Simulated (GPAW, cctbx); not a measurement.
# BaO: deformation density and structure factors from DFT

Question: by how much does bonding change the X-ray structure factors of BaO, how firmly does DFT give the change, and what does a routine refinement make of it?

The structure was built from the NiAs structure type, with a starting volume within about 10 % of a database entry's, and then relaxed; it need not be the stable form. All numbers below are calculated.

### 1. Relax the structure

The density hangs on the geometry, so cell and atoms are relaxed first, with the symmetry held. The cutoff is set higher than for the density because stress converges slowly with plane waves.

Settings: GPAW 26.7.0, PBE, 900 eV, 4×4×3 k-points (along the axes of the calculation cell), Fermi–Dirac width 0.05 eV, BFGS to 0.03 eV/Å.

```text
cell
1.0
     4.032927244    0.000000000    0.000000000
    -2.016463622    3.492617445    0.000000000
     0.000000000    0.000000000    6.080119252
Ba O
2 2
Direct
0.000000000 0.000000000 0.000000000
0.000000000 0.000000000 0.500000000
0.333333333 0.666666667 0.250000000
0.666666667 0.333333333 0.750000000
```

```console
$ OMP_NUM_THREADS=1 mpirun -n 4 gpaw python run.py > gpaw.log
```

```text
BFGS:    0      -22.846894        2.623751
BFGS:    1      -22.953719        2.359200
BFGS:    2      -23.283590        1.402755
BFGS:    3      -23.468976        0.550865
...
BFGS:    6      -23.527508        0.143792
BFGS:    7      -23.529459        0.073616
BFGS:    8      -23.529884        0.012119
cell  3.8563 3.8563 6.8105  90.00 90.00 120.00
volume 87.710 A^3, largest force 0.000 eV/A, largest stress 0.09 GPa
```

The cell moved far, while the k-mesh and basis were chosen for the start, so the final shape may be somewhat biased.

After 8 steps the volume has changed by +2.4 % and the energy by -0.683 eV; the largest stress left is 0.09 GPa. It took 98 s on 4 cores of Arm Neoverse N1 (shared host), peak memory 0.97 GiB.

Relaxed structure: P6_3/mmc (no. 194), a = 3.8563 Å, b = 3.8563 Å, c = 6.8105 Å, α = 90.00°, β = 90.00°, γ = 120.00°.

| atom | mult. | x | y | z |
| --- | --- | --- | --- | --- |
| Ba1 | 2 | 0 | 0 | 0 |
| O1 | 2 | 1/3 | 2/3 | 1/4 |

### 2. The all-electron density

X-rays see the whole electron density, so the PAW density is rebuilt with its core regions. Subtracting spherical free atoms from the same code cancels the cores and leaves the deformation density Δρ, the part due to bonding.

Settings: PBE, 550 eV, 6×6×3 k-points (along the axes of the calculation cell), Fermi–Dirac width 0.05 eV; primitive cell of 4 atoms.

```console
$ OMP_NUM_THREADS=1 mpirun -n 4 gpaw python run.py > gpaw.log
```

```text
|iter:   1|       0s |  -26.792494 | +0.29 |       |
|iter:   2|       1s |  -25.663394 | -1.33 | -0.89 |
|iter:   3|       1s |  -23.201505 | -0.60 | -0.95 |
...
|iter:   8|       6s |  -23.149211c| -5.91 | -3.48 |
|iter:   9|       7s |  -23.149212c| -6.85 | -4.18c|
|iter:  10|       7s |  -23.149212c| -7.50c| -4.78c|
```

```text
grid (42, 42, 80)  electrons 128.000  moved by bonding 1.178 e
deformation density beyond 0.5 A of the nuclei: max 0.150, min -0.047 e/A^3
atom        x       y       z   Voronoi charge  moment
Ba1    0.0000  0.0000  0.0000      0.345       0.00
Ba2    0.0000  0.0000  0.5000      0.345       0.00
O 3    0.3333  0.6667  0.2500     -0.345       0.00
O 4    0.6667  0.3333  0.7500     -0.345       0.00
mean inner potential of superposed free atoms 20.910 V
total magnetic moment 0.000 muB
```

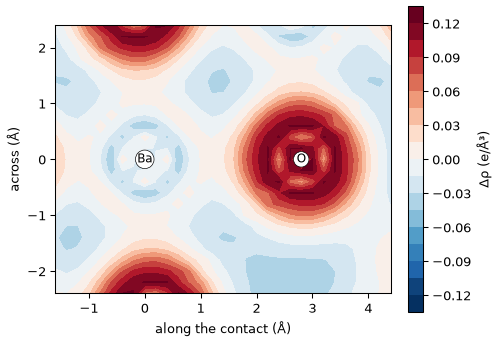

Deformation density in a plane through the shortest contact of the Ba atom at the origin; red gains electrons, blue loses them.

O gains most (-0.34 e) and Ba loses most (+0.34 e), as electronegativity suggests. Such charges fall far short of formal ones, since overlapping free atoms already put density on their neighbours. Along the shortest contact from the Ba atom at the map's origin, Ba–O at 2.80 Å, Δρ is +0.01 e/Å³ at the midpoint and highest, +0.13, 2.23 Å from Ba (points within 0.5 Å of a nucleus left out): little piles up between the atoms, as in an ionic contact (the run has a band gap). Point values carry grid noise of about 0.01 e/Å³. The run needed 10 iterations, 15 s.

### 3. Structure factors

The Fourier components of Δρ, added to those of the free atoms, give the static X-ray structure factors; the Mott–Bethe relation turns them into the Fourier components V of the potential that fast electrons feel.

```text
static structure factors of the conventional cell: F in electrons, V (Mott-Bethe) in volts
   h  k  l      d  |F| table  |F| free   |F| DFT   change   |V| free  |V| DFT  change %
   0  0  2  3.4053    83.052    83.161    82.335   -0.826     7.780    8.280      6.4
   1  0  0  3.3397    89.249    89.314    89.053   -0.260     8.560    8.712      1.8
   1  0  1  2.9985    10.721    10.651    11.430    0.780     1.506    1.140    -24.3
   1  0  2  2.3843    93.384    93.384    93.661    0.277     7.907    7.825     -1.0
   1  1  0  1.9281    91.109    91.131    91.205    0.074     7.163    7.149     -0.2
   1  0  3  1.8775     7.900     7.864     7.914    0.050     1.104    1.095     -0.8
   0  0  4  1.7026    86.217    86.249    86.168   -0.081     6.325    6.337      0.2
   1  1  2  1.6778    69.167    69.249    69.169   -0.080     3.936    3.947      0.3
   2  0  0  1.6698    73.147    73.215    73.129   -0.087     4.486    4.498      0.3
   2  0  1  1.6218     6.896     6.879     6.858   -0.021     0.959    0.962      0.3
   1  0  4  1.5169    70.399    70.436    70.405   -0.031     4.036    4.039      0.1
   2  0  2  1.4993    77.408    77.433    77.356   -0.078     5.000    5.009      0.2
   2  0  3  1.3451     5.656     5.663     5.598   -0.064     0.775    0.781      0.8
   1  1  4  1.2763    74.523    74.522    74.428   -0.094     4.552    4.560      0.2
```

The largest X-ray change is -0.83 e on 002, 1.0 % of |F|. For electrons V goes as (Z − F)/g², so a change of F counts against Z − F, which is small at low angle and wherever the atoms' terms cancel: |V| of 101 moves by -24.3 % (1.51 to 1.14 V) against +7.3 % in |F|. The last three rows change by 0.09 e or less, against 0.83 e at the top: the effect is concentrated at low angle. The tabulated Hartree–Fock atoms differ from the free DFT atoms by up to 0.11 e, so the choice of reference atom matters too.

### 4. Which functional?

The same geometry is run with other functionals, to see whether the bonding signal is larger than the spread between approximations. Free atoms are LDA for LDA and PBE otherwise. Any other changed setting is in the row's label.

| run | ΔF 002 (e) | ΔF 101 (e) | ΔF 102 (e) | q(O) (e) | moved (e) | time |
| --- | --- | --- | --- | --- | --- | --- |
| PBE | -0.826 | +0.780 | +0.277 | -0.345 | 1.178 | 15 s |
| LDA | -0.802 | +0.742 | +0.258 | -0.336 | 1.133 | 13 s |
| revPBE | -0.834 | +0.798 | +0.293 | -0.347 | 1.219 | 14 s |

At the base's settings ΔF(002) spans -0.834 to -0.802 e, a spread of 4 % of the PBE value; over the three listed reflections the spread is at most 13 %, so sign and size hold across the functionals. Times are from shared hosts.

### 5. Refining ordinary atoms against data with bonding

Routine crystallography fits spherical atoms. To see the bias, intensities are simulated from tabulated atoms plus the DFT change ΔF, so that bonding alone can misfit (3800 reflections of the full sphere, merged to the counts below, to 0.45 Å, 0.5 % proportional noise plus counting noise, assumed isotropic U as listed, Δρ smeared by the mean U) and refined with cctbx over different ranges.

| range | data | R1 | GooF | U Ba1 (true 0.0049) | U O1 (true 0.0092) | largest shift (Å) | Δρ max, min (e/Å³) |
| --- | --- | --- | --- | --- | --- | --- | --- |
| all data | 227 | 0.0023 | 1.40 | 0.0049 | 0.0093 | 0.0000 | 0.28, -0.17 |
| low resolution, d > 0.84 | 43 | 0.0025 | 2.63 | 0.0049 | 0.0095 | 0.0000 | 0.16, -0.08 |
| high order, d < 0.75 | 170 | 0.0022 | 0.93 | 0.0049 | 0.0092 | 0.0000 | 0.17, -0.13 |
| occupancies free, d > 0.7 | 69 | 0.0024 | 1.73 | 0.0049 | 0.0109 | 0.0000 | 0.12, -0.10 |

With all data GooF is 1.40, so the misfit of spherical atoms stands above the noise; the top residual peak lies 0.00 Å from O and 2.80 Å from Ba, on the atom. No U is off by more than 3 s.u. at low resolution. Symmetry fixes every coordinate, so the shifts are zero by construction. With Ba1 held at 1 and the scale free, the other occupancies refine to O1 1.038(0.006), on sites that are all full: they absorb part of the misfit, and only ratios to the fixed site mean anything.

### 6. Answer

Bonding moves 1.18 e in the primitive cell of BaO and changes the structure factors of the conventional cell in the table above by at most 0.83 e (002, 1.0 %), and among reflections above 2 % of the strongest by up to 7.3 % (101). The shortest bond, Ba–O, has Δρ = +0.01 e/Å³ at its midpoint, which with the charge transfer marks a mainly ionic contact. At the base's settings ΔF(002) spans -0.834 to -0.802 e, a spread of 4 % of the PBE value; over the three listed reflections the spread is at most 13 %, so sign and size hold across the functionals. With all data GooF is 1.40, so the misfit of spherical atoms stands above the noise. Limits: static density, frozen cores, no spin–orbit coupling.

[Outputs are excerpts: Python notices, other lines and further rows are left out; steps that failed or that the build refused (PBEsol, TPSS) are not shown.]

[Logs are printed without paths, hosts, clocks, repeated set-up lines and the standing remarks that a program may print on its own settings, such as how far it seeks lower states.]
